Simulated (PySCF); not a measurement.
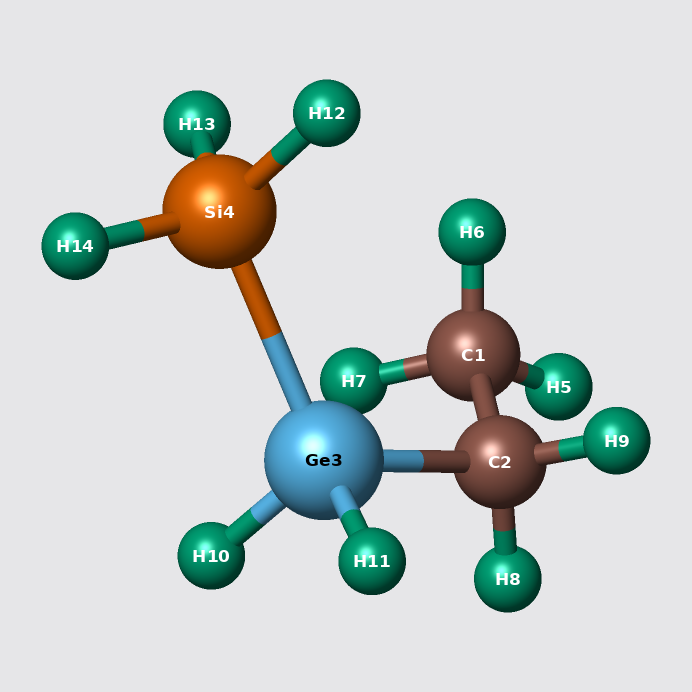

Every bond is drawn as one stick. Geometry: a distorted geometry made from a computed GFN2-xTB structure, not a minimum. Method: PBE0/pcSseg-1 (PySCF 2.14.0).

List the Mayer bond orders of C1–C2, C1–H5, C1–H6, C1–H7, C2–Ge3, C2–H8, C2–H9, Ge3–Si4, Ge3–H10, Ge3–H11, Si4–H12, Si4–H13, Si4–H14.

| bond | Mayer order | length (Å) |
| --- | --- | --- |
| C1–C2 | 1.00 | 1.572 |
| C1–H5 | 0.97 | 1.093 |
| C1–H6 | 0.96 | 1.106 |
| C1–H7 | 0.96 | 1.151 |
| C2–Ge3 | 0.93 | 1.974 |
| C2–H8 | 0.94 | 1.164 |
| C2–H9 | 0.94 | 1.191 |
| Ge3–Si4 | 0.89 | 2.430 |
| Ge3–H10 | 0.95 | 1.461 |
| Ge3–H11 | 0.96 | 1.544 |
| Si4–H12 | 0.93 | 1.590 |
| Si4–H13 | 0.93 | 1.521 |
| Si4–H14 | 0.93 | 1.575 |

Time and hardware: the PBE0/pcSseg-1 NMR shielding run behind this (14 atoms in its input) took 15 s on one thread (processor not recorded).
